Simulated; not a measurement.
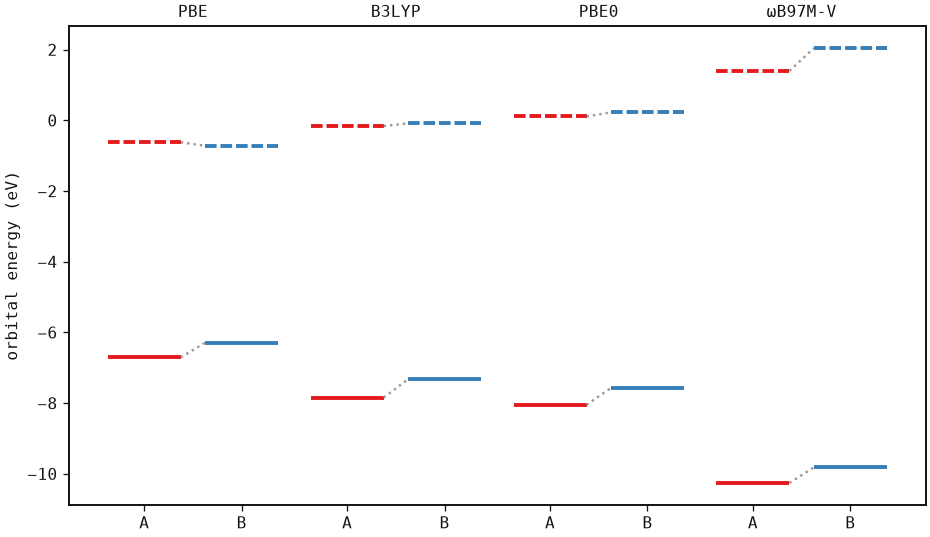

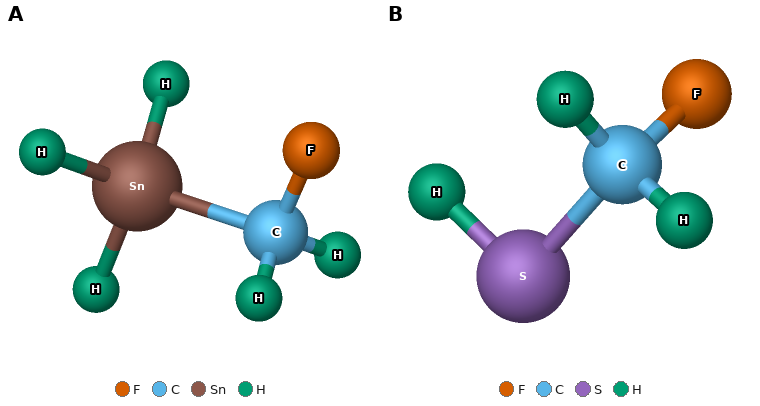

One change: A, CH₅FSn (SMILES F[CH2][SnH3]), becomes B, CH₃FS (SMILES FCS). SnH₃ on C is replaced by SH. HOMO (solid) and LUMO (dashed) computed in def2-TZVPP at PBE0-D4/def2-TZVP geometries, both minima by their frequencies, gas phase. Empty levels above zero depend strongly on the basis.

What does the change do to HOMO and LUMO?

PBE: the HOMO rises by 0.41 eV, the LUMO falls by 0.10 eV, and the separation goes from 6.09 to 5.57 eV. B3LYP: the HOMO rises by 0.52 eV, the LUMO rises by 0.07 eV, and the separation goes from 7.68 to 7.24 eV. PBE0: the HOMO rises by 0.48 eV, the LUMO rises by 0.12 eV, and the separation goes from 8.16 to 7.80 eV. ωB97M-V: the HOMO rises by 0.44 eV, the LUMO rises by 0.64 eV, and the separation goes from 11.66 to 11.86 eV.

Do the functionals agree on the effect?

Not on every direction; the HOMO shift lies between 0.41 and 0.52 eV and the LUMO shift between −0.10 and 0.64 eV, while the separations themselves differ by up to 6.3 eV between functionals.

Caveats: core potentials past krypton; spin-orbit coupling is left out, and with Sn it can shift these values.
